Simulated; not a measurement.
**CH$_{3}$ClOSi: density, localisation and related maps**

Input

```
crystal:
  periodic: [false, false, false]
  atoms:
    - { symbol: C, position_ang: [0.3667, -0.2965, -2.1597] }
    - { symbol: O, position_ang: [0.2841, 0.5651, -2.8895] }
    - { symbol: Si, position_ang: [-0.2315, -0.1217, 1.0746] }
    - { symbol: Cl, position_ang: [1.2829, 0.8184, 0.1181] }
    - { symbol: H, position_ang: [-0.4219, 0.5402, 2.3634] }
    - { symbol: H, position_ang: [0.1464, -1.5172, 1.2456] }
    - { symbol: H, position_ang: [-1.4266, 0.0118, 0.2475] }
basis:
  gaussian: { orbitals: "6-31G*" }
hamiltonian:
  xc: blyp
  dispersion: d4
relax:
  f_tol: 0.02
  max_steps: 40
scf:
  lower_state_search: "off"
output:
  orbitals: {}
```

Command:

```sh
dft run input.yaml --threads 1 --pin off --max-ram 2048MiB --backend cpu --events-out ev --progress --plain --runs-dir out
```

The fields are those of the run's last geometry, not of the input's.

At this geometry the atoms fall into two loosely joined parts.

Theory: RKS BLYP-D4/6-31G*.

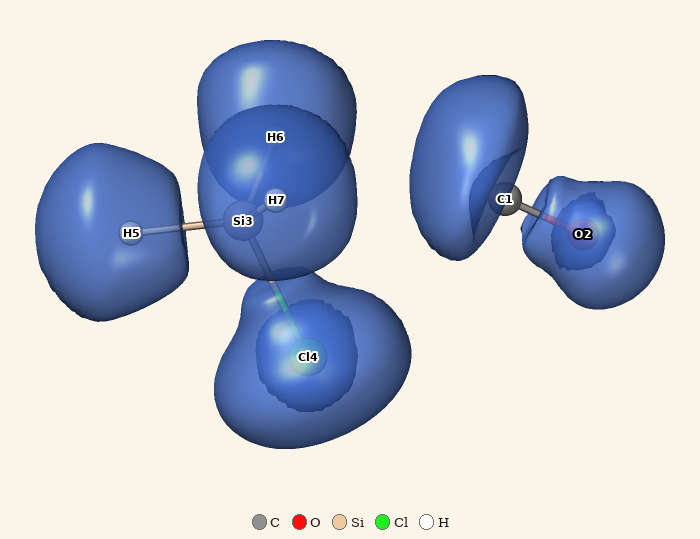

Figure 1. Isosurface of the ELF at 0.75 (blue), seen at a tilt. Core shells and regions of very low density are left out.

### Describe the localisation domains.

The ELF exceeds this value in three regions around hydrogen nuclei, one region on Cl in which the atom's valence shell and bonds are merged, one region on O in which the atom's valence shell and bonds are merged and one lobe on C, pointing away from the bonds (lone pairs). Profiles from the grid: C–O (1.15 Å): the ELF peaks at about 0.85 between the atoms (a short, multiple covalent bond). Si–Cl (2.10 Å): the ELF peaks at about 0.90 between the atoms (a polar covalent bond).

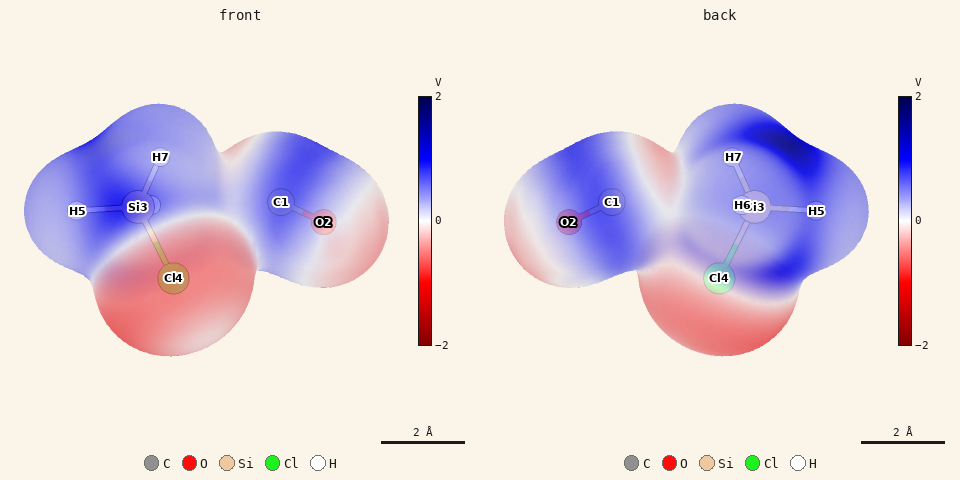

Figure 2. The molecular electrostatic potential painted on the density surface at 0.002 e/bohr³, seen from the front and from behind; the colour scale runs from red (negative) to blue (positive).

### Describe the electrostatic potential map.

The most negative region (about −0.6 V) lies over Cl4, the most positive (about +1.5 V) over Si3.

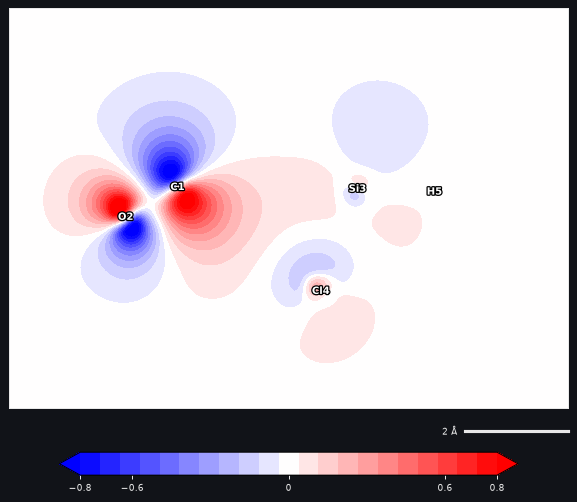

Figure 3. The LUMO on the plane of atoms Cl4, Si3 and H5 (values in Å⁻³ᐟ²; the overall sign is arbitrary).

### Where does this orbital lie, and at what energy?

Its weight (Hirshfeld) is mainly on C1 (about 60 %) and O2 (about 30 %); π-antibonding (π*) across C1–O2. Its energy is −1.66 eV.

The BLYP-D4/6-31G* relaxation behind this (7 atoms in its input) took 47 s (wall time) on one thread of Arm Neoverse V1, with a peak memory of 0.14 GiB. The host was shared, so the time is rough. The program was a development build.
